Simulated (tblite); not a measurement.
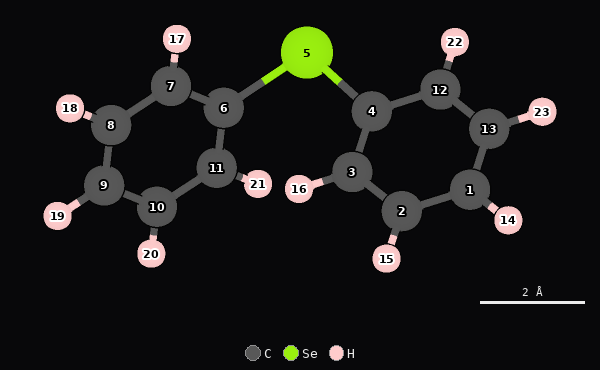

**Figure 1.** The input geometry (ball-and-stick view, seen at a tilt; atoms are numbered from 1 in the order of the input).

# C12H10Se: frequency calculation

C12H10Se, computed with GFN2-xTB harmonic vibrations, gas phase (tblite 0.8.0).

### The input
```
{"job": {"kind": "ir", "xc": "GFN2-xTB", "basis": "xTB"}, "charge": 0, "multiplicity": 1}
C     -3.631337     0.351174    -0.885130
C     -2.364900     0.887488    -1.041823
C     -1.280486     0.331706    -0.386257
C     -1.467454    -0.776595     0.425424
Se    -0.034107    -1.606702     1.402665
C      1.470217    -0.576922     0.754891
C      2.096753     0.320822     1.605053
C      3.177748     1.054977     1.148692
C      3.630239     0.889993    -0.149608
C      3.006047    -0.015210    -0.993118
C      1.928338    -0.756150    -0.542299
C     -2.737473    -1.319774     0.584980
C     -3.814332    -0.753382    -0.068520
H     -4.474078     0.792576    -1.395540
H     -2.216317     1.749108    -1.676422
H     -0.296336     0.761754    -0.506859
H      1.735165     0.443321     2.615864
H      3.665194     1.758300     1.808091
H      4.472446     1.465339    -0.504944
H      3.363851    -0.149361    -2.003527
H      1.437951    -1.467420    -1.191990
H     -2.871802    -2.182233     1.224163
H     -4.800077    -1.175826     0.059232
```

The first line tells a small driver script what to run in tblite; the rest is the geometry in Å.

Hardware: 2 CPU threads, shared host.

Run as:
```bash
OMP_NUM_THREADS=2 python <driver script> task.json out
```

### The program's output
```
mode    cm-1     km/mol
  1     -16.9      0.28
  2      29.3      0.05
  3      56.8      0.05
  4     150.5      0.14
  5     178.5      0.20
  6     213.5      0.24
  7     230.3      0.52
  8     293.3      0.17
  9     299.9      3.98
 10     364.1      0.05
 11     366.9      0.03
 12     423.1      1.08
 13     440.3      5.75
 14     582.8      0.07
 15     583.4      0.05
 16     632.6     10.89
 17     638.7      0.84
 18     645.5      0.48
 19     652.0      1.87
 20     735.0     33.36
 21     739.4     18.45
 22     863.2      0.15
 23     869.4      0.15
 24     886.2      0.07
 25     897.8      0.04
 26     921.5      0.02
 27     925.5      0.01
 28     926.8      0.02
 29     932.3      0.03
 30     951.8     26.38
 31     954.5      7.03
 32    1075.7     12.57
 33    1077.3      9.45
 34    1083.0      4.50
 35    1088.4      2.94
 36    1113.3      1.51
 37    1118.5      0.38
 38    1179.2      0.24
 39    1180.0      0.13
 40    1190.8      2.77
 41    1196.5      1.52
 42    1270.7      0.61
 43    1274.3      1.18
 44    1313.4      0.98
 45    1320.5      0.28
 46    1424.6      0.54
 47    1426.7      2.39
 48    1442.9      7.06
 49    1443.9     23.77
 50    1577.8      5.92
 51    1578.3     24.03
 52    1580.9     13.47
 53    1581.5     28.26
 54    3058.3     15.53
 55    3070.3     11.91
 56    3071.3      5.52
 57    3073.3      3.00
 58    3078.7     10.50
 59    3079.0      4.32
 60    3083.4     58.62
 61    3084.5     63.71
 62    3092.9     56.03
 63    3095.0     56.25
```

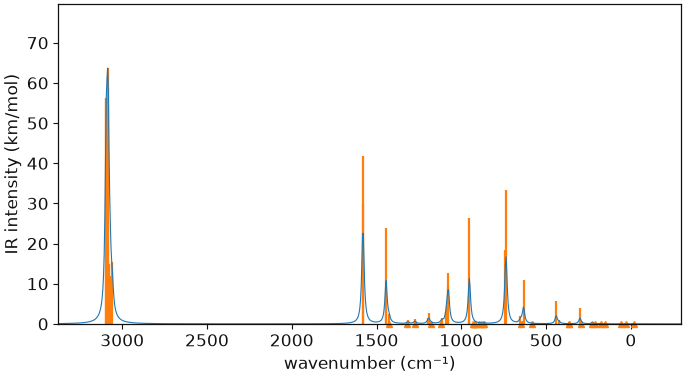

**Figure 2.** Harmonic infrared spectrum, unscaled: sticks (degenerate modes added up, dark ones marked on the axis) with a Lorentzian envelope of 16 cm⁻¹ full width, scaled to the tallest stick; imaginary modes are drawn at negative wavenumbers. 63 modes from 17i to 3095 cm⁻¹, 1 imaginary beyond 8i (17i cm⁻¹): not a clean minimum; so soft a mode can be a shallow saddle, an incomplete relaxation or noise of the force constants. The strongest line is at 3084 cm⁻¹ (64 km/mol).

### Results in brief

| quantity | value |
| --- | --- |
| outcome | converged |
| total energy | −923.1832 eV |
| zero-point energy | 109.6620 kcal/mol |
| wall time | 1.3 s (CPU time 2.5 s) |
| peak memory | 0.19 GiB |

Hardware used: 2 threads of Intel Xeon 6975P-C. The machine was shared with other jobs.
